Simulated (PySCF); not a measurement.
# Run report: C₇H₁₀N₂Si, NMR shielding calculation

System: C₇H₁₀N₂Si.
Method: GIAO PBE0/pcSseg-1 NMR shielding, non-relativistic, IEF-PCM dichloromethane (PySCF 2.14.0).

The geometry comes from this level: PBE0-D3(BJ)/def2-SVP. It belongs to a series of runs on one base structure; here: solvent dichloromethane. Figures and captions count atoms from 1; the log counts them from 0 in places.

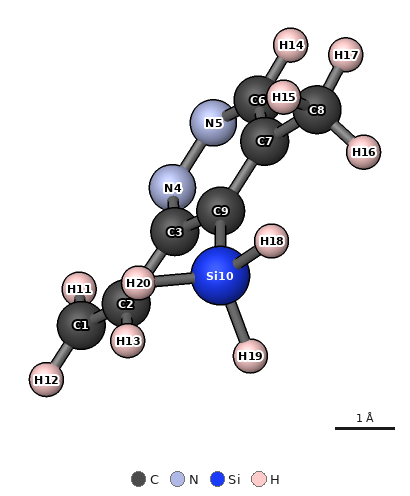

The structure (ball-and-stick view, seen at an oblique angle; atoms are numbered from 1 in the order of the input).

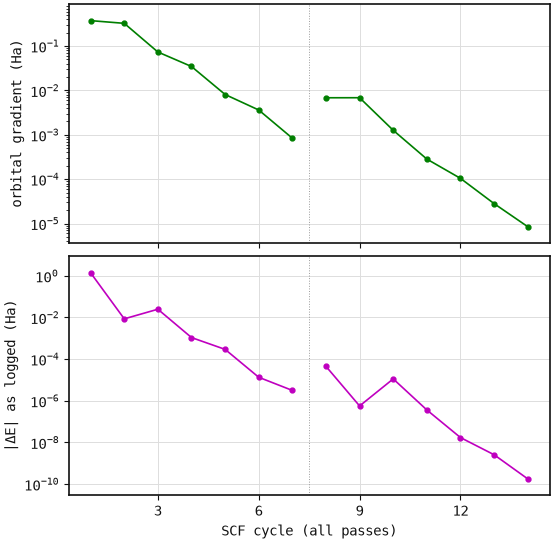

Convergence of the self-consistent field: orbital gradient and size of the energy change against the SCF cycle. The dotted line marks the change from a coarse to the final integration grid. The first 7 cycles use a coarse grid, the final grid takes over at cycle 8, and the field converges after 14 cycles in all.

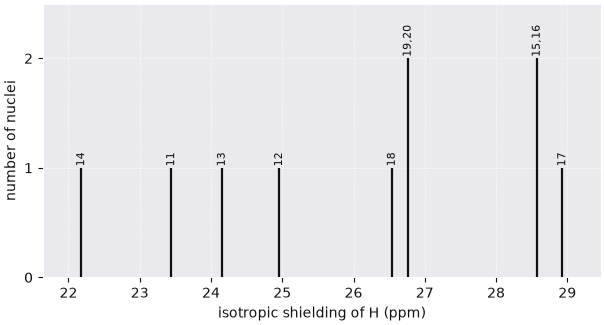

Isotropic shieldings of the hydrogen nuclei in this fixed geometry, labelled by atom number; shielding grows to the right, so chemical shift grows to the left. The least shielded is H14 (22.2 ppm), the most shielded H17 (28.9 ppm).

The input and output of the run follow.

Input file
```
{"job": {"kind": "nmr", "xc": "PBE0", "basis": "pcSseg-1", "solvent": "dichloromethane", "pop": false}, "charge": 0, "multiplicity": 1}
C      3.461342    -0.062780     0.565607
C      2.254287     0.409550     0.236980
C      1.018934    -0.390174     0.267156
N      1.166582    -1.667948     0.642196
N      0.136892    -2.466769     0.700684
C     -1.069221    -2.013060     0.383028
C     -1.335222    -0.697968    -0.019461
C     -2.741602    -0.301494    -0.353154
C     -0.234960     0.168438    -0.080981
Si    -0.368608     1.988739    -0.587571
H      3.573589    -1.103100     0.880393
H      4.346248     0.575872     0.524369
H      2.159525     1.454125    -0.076588
H     -1.879054    -2.746626     0.455636
H     -3.097799     0.508158     0.302026
H     -2.821973     0.062204    -1.388950
H     -3.424574    -1.154309    -0.239378
H     -1.784721     2.348734    -0.877283
H      0.449592     2.244546    -1.810678
H      0.132820     2.863908     0.513829
```

The first line tells a small driver script what to run in PySCF; the rest is the geometry in Å.

Run as:
```bash
OMP_NUM_THREADS=1 python <driver script> task.json out
```

Log
```
coarse grid: 17552 points
cycle   1  E = -670.9791844029  dE =  1.393e+00  |g| = 3.739e-01  |ddm| = 4.468e+00
cycle   2  E = -670.9877529571  dE = -8.569e-03  |g| = 3.250e-01  |ddm| = 8.256e-01
cycle   3  E = -671.0125852908  dE = -2.483e-02  |g| = 7.341e-02  |ddm| = 3.189e-01
cycle   4  E = -671.0136684965  dE = -1.083e-03  |g| = 3.462e-02  |ddm| = 1.016e-01
cycle   5  E = -671.0139611480  dE = -2.927e-04  |g| = 8.098e-03  |ddm| = 3.637e-02
cycle   6  E = -671.0139745335  dE = -1.339e-05  |g| = 3.623e-03  |ddm| = 1.108e-02
cycle   7  E = -671.0139776587  dE = -3.125e-06  |g| = 8.390e-04  |ddm| = 4.218e-03
final grid: 166088 points
cycle   8  E = -671.0710340681  dE = -4.480e-05  |g| = 6.836e-03  |ddm| = 5.979e-02
cycle   9  E = -671.0710346289  dE = -5.609e-07  |g| = 6.852e-03  |ddm| = 1.595e-02
cycle  10  E = -671.0710458148  dE = -1.119e-05  |g| = 1.265e-03  |ddm| = 7.454e-03
cycle  11  E = -671.0710461761  dE = -3.613e-07  |g| = 2.842e-04  |ddm| = 1.487e-03
cycle  12  E = -671.0710461931  dE = -1.701e-08  |g| = 1.045e-04  |ddm| = 3.847e-04
cycle  13  E = -671.0710461957  dE = -2.549e-09  |g| = 2.821e-05  |ddm| = 1.090e-04
cycle  14  E = -671.0710461959  dE = -1.769e-10  |g| = 8.524e-06  |ddm| = 3.494e-05
converged SCF energy = -671.0710461959

GIAO shielding tensors (ppm)
atom      isotropic    diamagn.    paramagn.     s11        s22        s33       span
  0 C       52.152     251.408    -199.256    -64.708     48.042    173.123    237.831
  1 C       43.261     259.646    -216.385    -74.115     61.986    141.912    216.027
  2 C       21.879     252.431    -230.551   -101.735     15.625    151.747    253.481
  3 N     -157.443     327.737    -485.179   -532.550   -186.965    247.188    779.738
  4 N     -181.923     326.615    -508.538   -580.513   -211.024    245.767    826.281
  5 C       28.130     248.696    -220.566    -93.606     45.151    132.846    226.452
  6 C       33.637     263.165    -229.528    -83.113      4.727    179.297    262.410
  7 C      161.252     246.185     -84.933    148.179    156.287    179.291     31.112
  8 C       52.872     259.919    -207.047    -42.420     23.706    177.331    219.751
  9 Si     434.489     882.873    -448.384    418.762    427.410    457.295     38.533
 10 H       23.442      30.872      -7.430     20.965     21.963     27.399      6.434
 11 H       24.956      26.973      -2.017     22.407     24.027     28.434      6.026
 12 H       24.154      33.298      -9.144     20.726     20.765     30.971     10.245
 13 H       22.179      30.566      -8.387     19.230     19.312     27.995      8.765
 14 H       28.562      28.794      -0.231     23.722     28.299     33.666      9.944
 15 H       28.584      28.820      -0.236     23.717     28.362     33.673      9.956
 16 H       28.930      28.114       0.817     24.006     27.703     35.082     11.077
 17 H       26.539      29.875      -3.336     21.731     27.249     30.638      8.906
 18 H       26.757      29.776      -3.018     23.215     25.446     31.612      8.396
 19 H       26.768      29.801      -3.034     23.159     25.551     31.592      8.433
```

Key numbers

| quantity | value |
| --- | --- |
| outcome | converged |
| total energy | −671.071046 hartree |
| HOMO | −6.90 eV |
| LUMO | −1.71 eV |
| dipole moment | 5.13 D |
| isotropic shielding, C | 21.9 to 161.3 ppm |
| isotropic shielding, N | −181.9 to −157.4 ppm |
| isotropic shielding, Si | 434.5 ppm |
| isotropic shielding, H | 22.2 to 28.9 ppm |
| hardware | 1 CPU thread, shared host |
| wall time | 35 s |
| peak memory | 1.3 GiB |

Hardware: one thread of Arm Neoverse V2. The machine was shared with other jobs.
